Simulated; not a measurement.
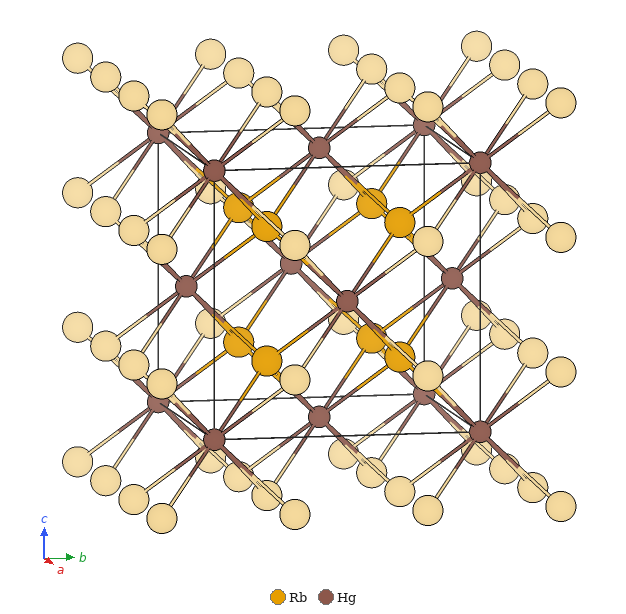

View slightly off an axis, drawn as a ball-and-stick model. Thin lines show the conventional unit cell, with boundary atoms drawn in all their periodic places. Outside the box, the atoms bonded to those within are drawn, in fainter colours.

Rb₂Hg, antifluorite, space group Fm-3m (No. 225), a = 8.947 Å, b = 8.947 Å, c = 8.947 Å, α = 90.00°, β = 90.00°, γ = 90.00°. The starting point was a random cell made by a generator, so it need not be a real form of the compound. Earlier steps of the study may have refined or changed the cell and positions. The program was used for an electronic-structure calculation on it.

This one geometry was computed with an electronic-structure code (DFT, plane waves, PAW) at three levels of theory: r2SCAN, PBE and PBEsol.

Question: How does the band gap change with the level of theory?

Answer: All levels give a metal.

Question: Collect the results in a table.

Answer:
| level | cutoff (eV) | k-mesh of the run's cell | gap (eV) | pressure (GPa) |
| --- | --- | --- | --- | --- |
| r2SCAN | 500 | 10×10×10 | metal | -0.3 |
| PBE | 420 | 10×10×10 | metal | 0.0 |
| PBEsol | 420 | 10×10×10 | metal | -0.5 |

Gaps are taken on the k-mesh, the band path or extra points of each run.

Wall times with 3 atoms in the input: PBE single point, 36 s; PBEsol single point, 38 s; r2SCAN single point, 68 s. They ran on one thread of Intel Xeon Platinum 8488C (Sapphire Rapids). This isn't a like-for-like benchmark. The hosts were shared with other jobs. The program was a development build.
